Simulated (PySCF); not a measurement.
```xyz
7
charge 0, multiplicity 1
Si   -1.3188   -0.4589    0.1151
H    -0.7032   -1.4852   -0.7793
H    -2.5544   -1.0546    0.6859
H    -1.6502    0.7192   -0.7272
N    -0.3414    0.0844    1.4219
H    -0.1549   -0.5336    2.1954
H     0.4550    0.6730    1.2369
```

Work out the structure from the coordinates.

It has 7 atoms: 5 hydrogen, 1 nitrogen and 1 silicon (H₅NSi). This geometry has Cs symmetry. Coordination, clear cases only: 1 Si tetrahedral.

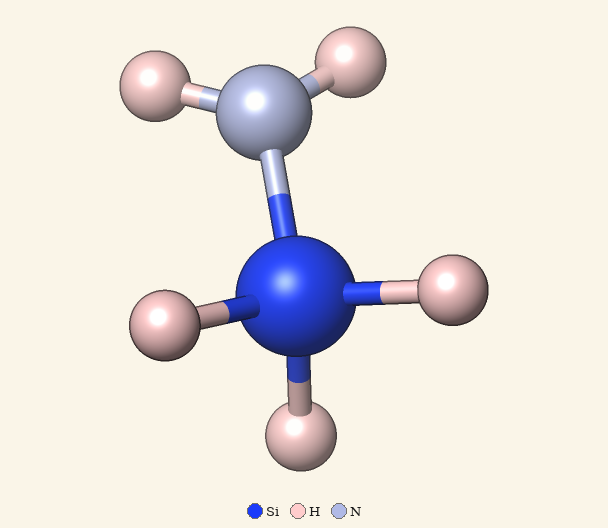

(Drawn from a calculation with PySCF.)

Timing: a run of the PBE0-D4/def2-TZVP vibrational analysis behind this (7 atoms in its input) needed 47 s on 4 threads of Arm Neoverse V2. The host was shared, so the time is rough.
